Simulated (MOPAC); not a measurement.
# SnHBrOF2 (SMILES [OH][Sn]([F])([F])[Br]): MNDO

Aim: the vertical ionisation energy of SnHBrOF2 at MNDO, from 2 runs. 

The results are computed with MOPAC 23.2.5.

6 further runs of the same task are left out: 6 set aside as unsound or not needed.

## (1) The molecule

SnHBrOF2: 6 atoms, total charge 0, spin state singlet. SMILES: `[OH][Sn]([F])([F])[Br]`. Geometry: optimised at MNDO. This is one conformer, not always the lowest.

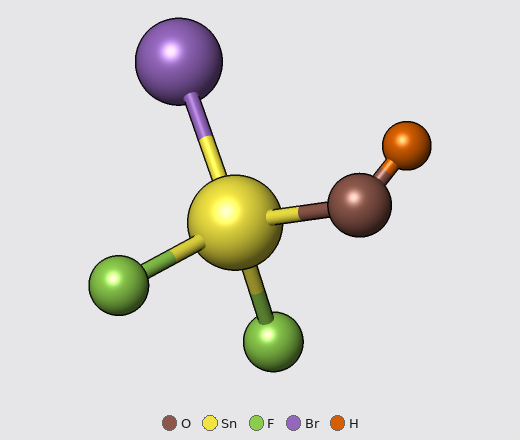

Viewed from a chosen angle; oxygen brown, tin yellow, fluorine green, bromine purple, hydrogen orange.

## (2) The harmonic vibrations at MNDO

job.mop

```
force thermo(200,600,200) singlet mndo aux(precision=6) threads=1
frequencies of BrF2HOSn
[OH][Sn]([F])([F])[Br]
O     -0.490115 +1    -0.018560 +1     1.527067 +1
Sn    -0.049126 +1    -0.003315 +1    -0.396185 +1
F     -1.656453 +1     0.444276 +1    -1.277559 +1
F      0.163842 +1    -1.809437 +1    -0.906640 +1
Br     1.789773 +1     1.359650 +1    -1.079347 +1
H      0.233834 +1     0.204665 +1     2.080371 +1
```

On the command line:

```
$ mopac job.mop
```

job.out:

```text
MOPAC v23.2.5
MNDO CALCULATION RESULTS
[...]
           Empirical Formula: H O Sn F2 Br  =     6 atoms
      MOLECULAR POINT GROUP   :   C1
[...]
 DIPOLE           X         Y         Z       TOTAL
 POINT-CHG.    -1.336    -2.588     3.022     4.197
 HYBRID         0.063     0.103    -0.538     0.552
 SUM           -1.272    -2.484     2.484     3.736
          GRADIENT NORM =   0.08297
[...]
          ZERO POINT ENERGY      11.977 KCAL/MOL
[...]
 FREQUENCY            69.40         Sn2 -- H 6         +45.7% (161.9%)      0.1%
[...]
 FREQUENCY           115.58         O 1 -- Sn2         +46.3% (459.4%)      6.0%
[...]
 FREQUENCY           709.15         Sn2 -- F 4         +71.9% ( 91.1%)     97.9%
[...]
 FREQUENCY           713.79         Sn2 -- F 3         +76.1% ( 92.9%)     99.0%
[...]
 FREQUENCY          1083.32         O 1 -- H 6         +51.1% ( 99.4%)      1.8%
[...]
 FREQUENCY          4061.97         O 1 -- H 6         +52.9% (100.0%)    100.0%
[...]
   TEMP. (K)   PARTITION FUNCTION   H.O.F.    ENTHALPY  HEAT CAPACITY ENTROPY
                                   KCAL/MOL   CAL/MOLE    CAL/K/MOL  CAL/K/MOL
 298.00  VIB.     0.1371D+03                  2986.9102    15.9198    19.8024
         ROT.     0.4863D+06                   888.2803     2.9808    29.0022
         INT.     0.6669D+08                  3875.1905    18.9007    48.8046
         TRA.     0.3904D+28                  1480.4672     4.9680    42.4897
         TOT.                     -113.054    5355.6577    23.8687    91.2943
 200.00  VIB.     0.2315D+02                  1546.0224    13.3255    13.9736
         ROT.     0.2674D+06                   596.1613     2.9808    27.8136
[...]
           FORCE CONSTANT IN CARTESIAN COORDINATES (Millidynes/A)
    ATOM   CHEMICAL       X               Y               Z
   NUMBER   SYMBOL  FORCE CONSTANT  FORCE CONSTANT  FORCE CONSTANT
      1       O        5.339505        6.227242        2.083841
      2      Sn        5.842892        6.206967        5.857860
      3       F        0.523394        4.567802        0.212842
      4       F        0.548960        0.564819        4.125604
      5      Br        0.573144        0.757778        1.314694
      6       H        2.179387        5.846641        1.857735
[...]
 * JOB ENDED NORMALLY *
[...]
```

It took 0.1 s on 1 thread of Intel Xeon Platinum 8375C at 2.90GHz (Ice Lake), shared host.

## (3) The doublet cation: a single-point energy at MNDO

run.mop

```
MNDO DOUBLET CHARGE=1 DISP 1SCF AUX(PRECISION=9) THREADS=1


O     -0.490115 +1    -0.018560 +1     1.527067 +1
Sn    -0.049126 +1    -0.003315 +1    -0.396185 +1
F     -1.656453 +1     0.444276 +1    -1.277559 +1
F      0.163842 +1    -1.809437 +1    -0.906640 +1
Br     1.789773 +1     1.359650 +1    -1.079347 +1
H      0.233834 +1     0.204665 +1     2.080371 +1
```

On the command line:

```
$ mopac run.mop
```

run.out:

```text
MOPAC v23.2.5
MNDO CALCULATION RESULTS
[...]
           Empirical Formula: H O Sn F2 Br  =     6 atoms
      MOLECULAR POINT GROUP   :   C1
[...]
     SCF FIELD WAS ACHIEVED
[...]
                              SUM =        156.33926 KCAL/MOL = FINAL HEAT OF FORMATION
          TOTAL ENERGY            =      -1726.13900 EV
          ELECTRONIC ENERGY       =      -3729.53010 EV
          CORE-CORE REPULSION     =       2003.39110 EV
          COSMO AREA              =        129.68 SQUARE ANGSTROMS
          COSMO VOLUME            =        119.76 CUBIC ANGSTROMS
          IONIZATION POTENTIAL    =         18.138265 EV
          ALPHA SOMO LUMO (EV)    =        -18.138-10.128
          BETA  SOMO LUMO (EV)    =        -18.166-10.194
          NO. OF ALPHA ELECTRONS  =         16
          NO. OF BETA  ELECTRONS  =         15
          MOLECULAR WEIGHT        =        253.5981         POINT GROUP:  C1
[...]
                             CARTESIAN COORDINATES
   1    O       -0.490115000    -0.018560000     1.527067000
   2   Sn       -0.049126000    -0.003315000    -0.396185000
   3    F       -1.656453000     0.444276000    -1.277559000
   4    F        0.163842000    -1.809437000    -0.906640000
   5   Br        1.789773000     1.359650000    -1.079347000
   6    H        0.233834000     0.204665000     2.080371000
           Empirical Formula: H O Sn F2 Br  =     6 atoms
      MOLECULAR POINT GROUP   :   C1
[...]
              NET ATOMIC CHARGES AND DIPOLE CONTRIBUTIONS
  ATOM NO.   TYPE          CHARGE      No. of ELECS.   s-Pop       p-Pop
    1          O           0.109391        5.8906     1.83006     4.06055
    2         Sn           1.065749        2.9343     1.33436     1.59990
    3          F          -0.323443        7.3234     1.88914     5.43430
    4          F          -0.322885        7.3229     1.89055     5.43234
    5         Br           0.192042        6.8080     1.99495     4.81300
    6          H           0.279146        0.7209     0.72085
 DIPOLE           X         Y         Z       TOTAL
 POINT-CHG.     1.858     2.061     6.766     7.313
 HYBRID        -0.671    -0.756     0.530     1.142
 SUM            1.186     1.304     7.297     7.507
[...]
                    (S**2)  =    0.784879
[...]
 * JOB ENDED NORMALLY *
[...]
```

It took 0.04 s on 1 thread of Intel Xeon Platinum 8375C at 2.90GHz (Ice Lake), shared host.

## (4) Summary of results

At MNDO:

| quantity | value |
| --- | --- |
| run 2, MNDO: heat of formation | -113.1 kcal/mol |
| run 2, MNDO: lowest harmonic wavenumber | 69 cm⁻¹ |
| run 2, MNDO: highest harmonic wavenumber | 4062 cm⁻¹ |
| run 2, MNDO: zero-point energy | 50.1 kJ/mol |
| doublet cation: total energy | -63.43444 Eh |
| doublet cation: HOMO energy (over α and β) | -18.14 eV |
| doublet cation: heat of formation | 156.3 kcal/mol |
| doublet cation: ⟨S²⟩ | 0.785 |
| vertical ionisation energy (to the doublet cation) | 11.682 eV |

In words: Removing an electron at fixed nuclei costs 11.68 eV (1127 kJ/mol). All 12 modes (run 2, MNDO) are real, so the shape is a minimum at this level.
